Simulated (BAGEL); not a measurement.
**C3H3FO (SMILES F/C=C1\CO1): RI-MP2/cc-pVDZ (density fitting with qzvpp-jkfit)**

What is the energy change on altering one bond length of C3H3FO at RI-MP2/cc-pVDZ (density fitting with qzvpp-jkfit)? 

Program for the calculation: BAGEL 1.2.2.

3 further runs of the same task are left out: 2 that didn't finish, 1 set aside as unsound or not needed.

## Step 1: The structure to begin with

C3H3FO: 8 atoms, total charge 0, spin state singlet. SMILES: `F/C=C1\CO1`. The coordinates come from a GFN2-xTB relaxation.

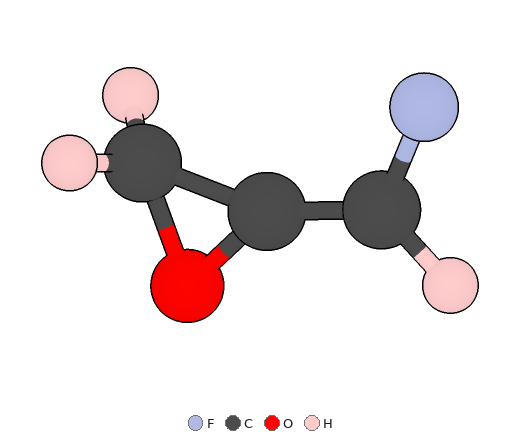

The structure, seen from a chosen angle (fluorine light blue, carbon dark grey, oxygen red, hydrogen pink).

## Step 2: A single-point energy at RI-MP2/cc-pVDZ (density fitting with qzvpp-jkfit)

The input, mp2.json:

```json
{ "bagel" : [

{
  "title" : "molecule",
  "basis" : "cc-pvdz.json",
  "df_basis" : "qzvpp-jkfit",
  "angstrom" : true,
  "geometry" : [
    { "atom" : "F", "xyz" : [      -0.528810,       0.703620,       2.084190 ] },
    { "atom" : "C", "xyz" : [      -0.204900,       1.107630,       0.838230 ] },
    { "atom" : "C", "xyz" : [       0.028820,       0.231420,      -0.103600 ] },
    { "atom" : "C", "xyz" : [       0.165950,      -1.076450,      -0.685450 ] },
    { "atom" : "O", "xyz" : [       0.361730,       0.147350,      -1.401700 ] },
    { "atom" : "H", "xyz" : [      -0.167420,       2.178800,       0.730700 ] },
    { "atom" : "H", "xyz" : [       1.063180,      -1.654640,      -0.502120 ] },
    { "atom" : "H", "xyz" : [      -0.718550,      -1.637730,      -0.960260 ] }
  ]
},

{
  "title" : "hf"
},

{
  "title" : "mp2",
  "ncore" : 5
}

]}
```

The basis set cc-pVDZ is read from a file made from the Basis Set Exchange's data (not shown).

Run with:

```
$ BAGEL_NUM_THREADS=1 BAGEL mp2.json > mp2.out
```

What it wrote:

```text
* using 1 threads per process

  ===============================================================
  ===============================================================

  *** Geometry ***

  { "atom" : "F", "xyz" : [     -0.999306,      1.329649,      3.938548 ] },
  { "atom" : "C", "xyz" : [     -0.387205,      2.093117,      1.584025 ] },
  { "atom" : "C", "xyz" : [      0.054462,      0.437320,     -0.195776 ] },
  { "atom" : "C", "xyz" : [      0.313600,     -2.034196,     -1.295313 ] },
  { "atom" : "O", "xyz" : [      0.683571,      0.278451,     -2.648829 ] },
  { "atom" : "H", "xyz" : [     -0.316378,      4.117335,      1.380823 ] },
  { "atom" : "H", "xyz" : [      2.009119,     -3.126816,     -0.948869 ] },
  { "atom" : "H", "xyz" : [     -1.357863,     -3.094861,     -1.814628 ] },

  Number of auxiliary basis functions:      433

  Since a DF basis is specified, we compute 2- and 3-index integrals:
    o Being stored without compression. Storage requirement is 0.025 GB

  Number of basis functions:       85
  Number of electrons      :       38

    * METHOD: MOLECULE                             0.32

  *** RHF ***

  === Nuclear Repulsion ===
   160.9916967920

      * DIIS with orbital gradients will be used.

  === RHF iteration (cc-pvdz.json) ===
      0       -289.40588061          0.01300629           0.08
      1       -289.51395860          0.00877705           0.07
      2       -289.55817677          0.00153667           0.07
      3       -289.56001627          0.00037998           0.07
      4       -289.56012731          0.00011716           0.07
      5       -289.56014054          0.00004146           0.07
      6       -289.56014264          0.00001889           0.07
      7       -289.56014311          0.00000590           0.07
      8       -289.56014314          0.00000330           0.07
      9       -289.56014315          0.00000080           0.07
     10       -289.56014315          0.00000036           0.07
     11       -289.56014315          0.00000015           0.07
     12       -289.56014315          0.00000006           0.07
     13       -289.56014315          0.00000002           0.07
     14       -289.56014315          0.00000001           0.07
    * SCF iteration converged.

    * Permanent dipole moment:
           (   -0.044680,     0.433663,     0.190727) a.u.

    * METHOD: HF                                   1.31

  *** RHF ***

  === Nuclear Repulsion ===
   160.9916967920

      * DIIS with orbital gradients will be used.

  === RHF iteration (cc-pvdz.json) ===
      0       -289.56014315          0.00000001           0.07
    * SCF iteration converged.

    * Permanent dipole moment:
           (   -0.044680,     0.433663,     0.190727) a.u.

  === DF-MP2 calculation ===

    * freezing 5 orbitals
    * 3-index integral transformation done
    * assembly done

      MP2 correlation energy:   -0.7554358927      0.07

      MP2 total energy:       -290.3155790472

    * METHOD: MP2                                  0.24

  ===============================================================
```

Wall time 2 s (1 thread of Arm Neoverse N1, shared host); peak memory 0.1 GiB.

## Step 3: The distorted shape

The input, mp2.json:

```json
{ "bagel" : [

{
  "title" : "molecule",
  "basis" : "cc-pvdz.json",
  "df_basis" : "qzvpp-jkfit",
  "angstrom" : "true",
  "geometry" : [
    { "atom" : "F", "xyz" : [   -0.917498,    0.218813,    3.579326 ] },
    { "atom" : "C", "xyz" : [   -0.204900,    1.107630,    0.838230 ] },
    { "atom" : "C", "xyz" : [    0.028820,    0.231420,   -0.103600 ] },
    { "atom" : "C", "xyz" : [    0.165950,   -1.076450,   -0.685450 ] },
    { "atom" : "O", "xyz" : [    0.361730,    0.147350,   -1.401700 ] },
    { "atom" : "H", "xyz" : [   -0.167420,    2.178800,    0.730700 ] },
    { "atom" : "H", "xyz" : [    1.063180,   -1.654640,   -0.502120 ] },
    { "atom" : "H", "xyz" : [   -0.718550,   -1.637730,   -0.960260 ] }
  ]
},
{ "title" : "hf" },
{ "title" : "mp2", "ncore" : 5 }

]}
```

The basis set cc-pVDZ is read from a file made from the Basis Set Exchange's data (not shown).

Run with:

```
$ BAGEL_NUM_THREADS=1 BAGEL mp2.json > mp2.out
```

What it wrote:

```text
* using 1 threads per process

  ===============================================================
  ===============================================================

  *** Geometry ***

  { "atom" : "F", "xyz" : [     -1.733820,      0.413497,      6.763946 ] },
  { "atom" : "C", "xyz" : [     -0.387205,      2.093117,      1.584025 ] },
  { "atom" : "C", "xyz" : [      0.054462,      0.437320,     -0.195776 ] },
  { "atom" : "C", "xyz" : [      0.313600,     -2.034196,     -1.295313 ] },
  { "atom" : "O", "xyz" : [      0.683571,      0.278451,     -2.648829 ] },
  { "atom" : "H", "xyz" : [     -0.316378,      4.117335,      1.380823 ] },
  { "atom" : "H", "xyz" : [      2.009119,     -3.126816,     -0.948869 ] },
  { "atom" : "H", "xyz" : [     -1.357863,     -3.094861,     -1.814628 ] },

  Number of auxiliary basis functions:      433

  Since a DF basis is specified, we compute 2- and 3-index integrals:
    o Being stored without compression. Storage requirement is 0.025 GB

  Number of basis functions:       85
  Number of electrons      :       38

    * METHOD: MOLECULE                             0.31

  *** RHF ***

  === Nuclear Repulsion ===
   137.7143715369

      * DIIS with orbital gradients will be used.

  === RHF iteration (cc-pvdz.json) ===
      0       -288.96183821          0.01538825           0.08
      1       -288.25810247          0.02683937           0.07
      2       -289.23267878          0.00681962           0.07
      3       -289.27201761          0.00313456           0.07
      4       -289.28007060          0.00150998           0.07
      5       -289.28288865          0.00034673           0.07
      6       -289.28310847          0.00016100           0.07
      7       -289.28316603          0.00009552           0.07
      8       -289.28320229          0.00006472           0.07
      9       -289.28322158          0.00004732           0.07
     10       -289.28323573          0.00003359           0.07
     11       -289.28324372          0.00002154           0.07
     12       -289.28324636          0.00001079           0.07
     13       -289.28324664          0.00000500           0.07
     14       -289.28324669          0.00000164           0.07
     15       -289.28324669          0.00000106           0.07
     16       -289.28324669          0.00000061           0.07
     17       -289.28324669          0.00000047           0.07
     18       -289.28324669          0.00000038           0.07
     19       -289.28324669          0.00000028           0.07
     20       -289.28324669          0.00000017           0.07
     21       -289.28324669          0.00000011           0.07
     22       -289.28324669          0.00000006           0.07
     23       -289.28324669          0.00000003           0.07
     24       -289.28324669          0.00000002           0.07
     25       -289.28324669          0.00000001           0.07
     26       -289.28324669          0.00000000           0.07
    * SCF iteration converged.

    * Permanent dipole moment:
           (   -0.826015,     0.230891,     3.225011) a.u.

    * METHOD: HF                                   2.19

  *** RHF ***

  === Nuclear Repulsion ===
   137.7143715369

      * DIIS with orbital gradients will be used.

  === RHF iteration (cc-pvdz.json) ===
      0       -289.28324669          0.00000000           0.07
    * SCF iteration converged.

    * Permanent dipole moment:
           (   -0.826015,     0.230890,     3.225011) a.u.

  === DF-MP2 calculation ===

    * freezing 5 orbitals
    * 3-index integral transformation done
    * assembly done

      MP2 correlation energy:   -0.8058406864      0.07

      MP2 total energy:       -290.0890873805

    * METHOD: MP2                                  0.23

  ===============================================================
```

Run time: 2.9 s. Hardware: 1 thread of Arm Neoverse N1, shared host; peak memory 0.11 GiB.

## Step 4: Results

Level: RI-MP2/cc-pVDZ (density fitting with qzvpp-jkfit), 5 core orbitals frozen.

```
                                                         quantity          value
                                        first shape: total energy  -290.31558 Eh
         first shape: correlation energy (5 core orbitals frozen)     -755.4 mEh
                                    distorted shape: total energy  -290.08909 Eh
     distorted shape: correlation energy (5 core orbitals frozen)     -805.8 mEh
energy change with the F1–C2 bond stretched from 1.349 to 2.968 Å       6.163 eV
```

In words: One bond (distorted shape) is far stretched, which a spin-restricted single reference describes badly; perturbation theory on it can break down and give far too much correlation. With the F1–C2 bond stretched from 1.349 to 2.968 Å the energy rises by 6.16 eV (142 kcal/mol). The first shape isn't relaxed at this level, so the change isn't measured from a minimum. A restricted reference can't describe the breaking bond well at this length.
